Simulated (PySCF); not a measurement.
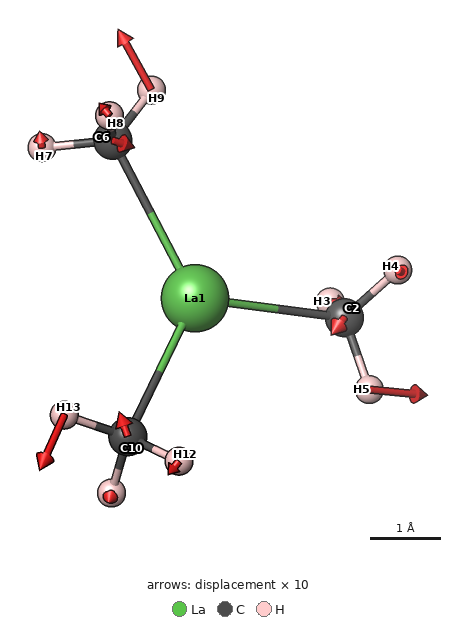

This is a relaxation of C3H9La. The starting structure is drawn; red arrows show the displacements, 10 times their true length. The two geometries are superimposed by the best rigid fit.

A ball-and-stick model, seen from a free direction.

Theory: RKS r2SCAN, La lcecp-1-SVP with ECP46, C def2-SVP, H def2-SVP; non-relativistic Hamiltonian with scalar-relativistic core potentials; density fitting (PySCF). Settings: symmetry kept (C3h).

Q: What did the optimiser do to the structure, and how much energy did it gain?

A: Over 11 geometry steps the energy falls by 0.143 eV. The largest force component goes from 1.3 to 0.0033 eV/Å. The largest moves after the best rigid fit, 0.10 Å, are those of H atoms. Largest moves by element: H 0.10 Å, C 0.04 Å. La stays in place. Among the contacts that change: C–La 2.546 → 2.521 Å, C–H 1.090 → 1.112 Å. Bond angles that change, for instance: La–C–H 109.5° → 116.9°, H–C–H 109.5° → 104.4°, H–C–H 109.5° → 105.8°.

Cost: the PySCF run behind this (13 atoms in its input) took 2.4 min of wall time on 2 threads of Intel Xeon Platinum 8259CL (Skylake/Cascade Lake). The host was shared with other jobs, which can slow a run.
